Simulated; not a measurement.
```
CELL_PARAMETERS angstrom
2.68633 2.68633 0.00000
2.68633 -2.68633 0.00000
0.00000 0.00000 -5.37266
ATOMIC_POSITIONS crystal
Pa 0.00000 0.00000 0.97766
Pa 0.50000 0.50000 0.47766
N 0.50000 0.00000 0.75000
N 0.00000 0.50000 0.25000
N 0.00000 0.50000 0.75000
N 0.50000 0.00000 0.25000
```

Space group I4mm (the run itself found Imm2); started from the fluorite prototype, which need not be the ambient phase; changed on purpose from its base cell (atom 1 (Pa) moved 0.12 A along z); not relaxed (largest force 1.5 eV/Å); the program warned that a starting moment wasn't kept; spin-polarised.

Method: DFT PBEsol, scalar-relativistic, plane waves, PAW.

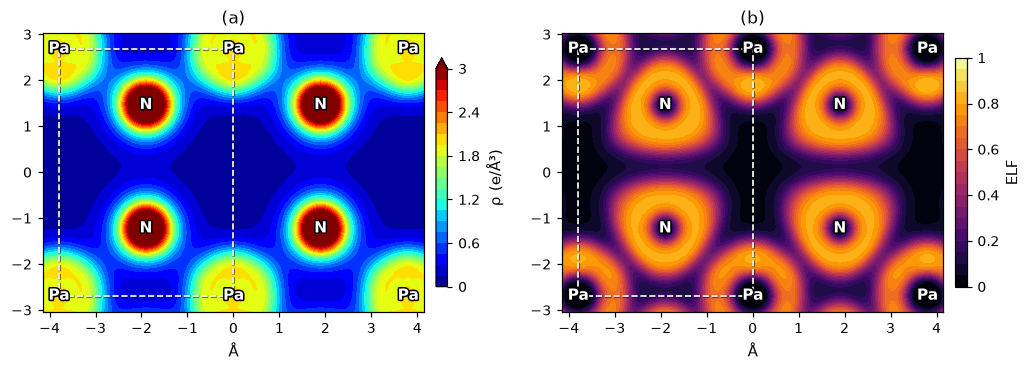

PaN2. (a) valence pseudo-density; (b) electron localisation function on the (100) plane of the conventional cell.

The density is the valence pseudo-density of a PAW calculation; it isn't the true density close to the nuclei.

Read the bonding off the picture.

- The plane passes through Pa and N nuclei.
- Pa–N (2.26 Å): the density is about 0.79 e/Å³ at the midpoint; the ELF peaks at about 0.80 in the valence shell of N, 0.6 Å from its nucleus, and drops to about 0.40 between the two atoms.
- Pa–N (2.40 Å): ρ at the midpoint is about 0.6 e/Å³, with its minimum of 0.53 e/Å³ about 1.3 Å from Pa; the ELF peaks at about 0.80 in the valence shell of N, 0.6 Å from its nucleus, and drops to about 0.30 between the two atoms.
- Between the atoms the lowest density in this plane is 0.03 e/Å³.
- The features right at Pa lie inside the PAW spheres, where the map follows smoothed inner orbitals and isn't to be read closely.

Cost: a run of the PBEsol single point behind this (3 atoms in its input) took 5.7 s (wall time) on 4 threads of Intel Xeon Platinum 8488C (Sapphire Rapids), with a peak memory of 0.65 GiB. Launch command: `dft run input.yaml --threads 4 --pin off --max-ram 4096MiB --backend cpu --events-out ev --progress --plain --runs-dir out`. The host was shared, so the time is rough. The program was a development build.
